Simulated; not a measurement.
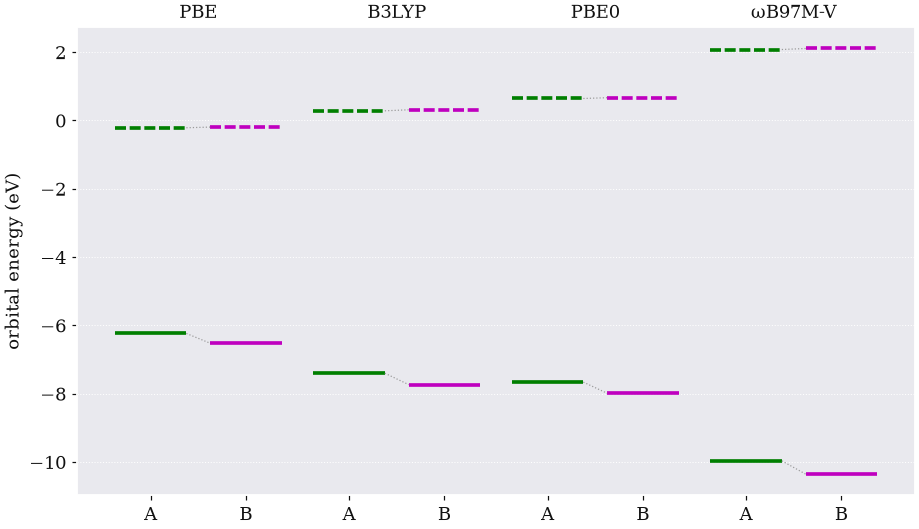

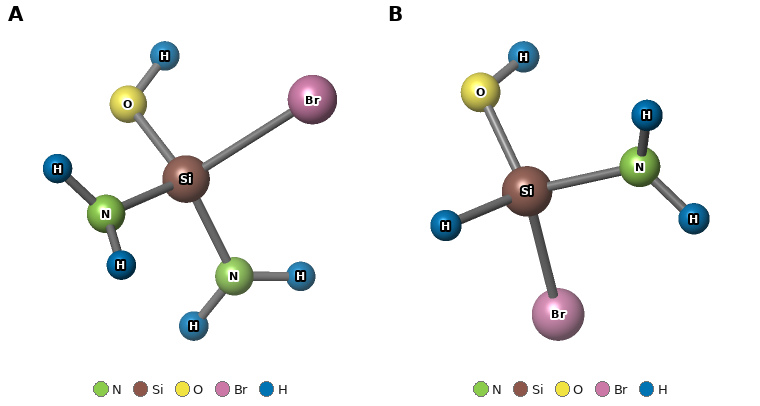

One change: A, SiN₂H₅OBr (SMILES N[Si](N)(O)Br), becomes B, SiNH₄OBr (SMILES N[Si@@H](O)Br). NH₂ on Si is replaced by H. HOMO (solid) and LUMO (dashed) computed in def2-TZVPP at PBE0-D4/def2-TZVP geometries, both minima by their frequencies, gas phase. Empty levels above zero depend strongly on the basis.

### What does the change do to HOMO and LUMO?

PBE: the HOMO falls by 0.29 eV, the LUMO rises by 0.02 eV, and the separation goes from 6.02 to 6.33 eV. B3LYP: the HOMO falls by 0.33 eV, the LUMO rises by 0.03 eV, and the separation goes from 7.68 to 8.05 eV. PBE0: the HOMO falls by 0.33 eV, the LUMO rises by 0.02 eV, and the separation goes from 8.31 to 8.65 eV. ωB97M-V: the HOMO falls by 0.39 eV, the LUMO rises by 0.03 eV, and the separation goes from 12.04 to 12.46 eV.

### Do the functionals agree on the effect?

They agree on the direction for both levels; the HOMO shift lies between −0.39 and −0.29 eV and the LUMO shift between 0.02 and 0.03 eV, while the separations themselves differ by up to 6.1 eV between functionals.
